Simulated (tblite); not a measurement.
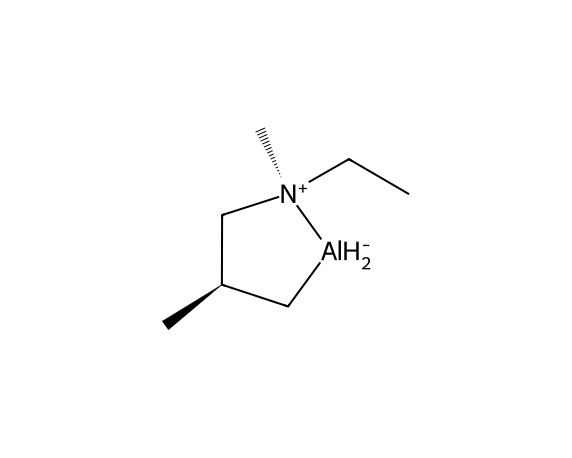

Figure made from data computed with tblite.

Skeletal drawing of a molecule.

Question: Write the SMILES.

Answer: CC[N@+]1(C)C[C@H](C)[CH2][AlH2-]1

Question: Give the formula, hydrogens included.

Answer: C7H18AlN.

Question: An optimisation with GFN2-xTB gave a structure of which point group?

Answer: C1.

The GFN2-xTB harmonic vibrations run behind this (27 atoms in its input) took 1.5 s of wall time on one thread of Arm Neoverse V1, with a peak memory of 0.18 GiB. The host was shared with other jobs.
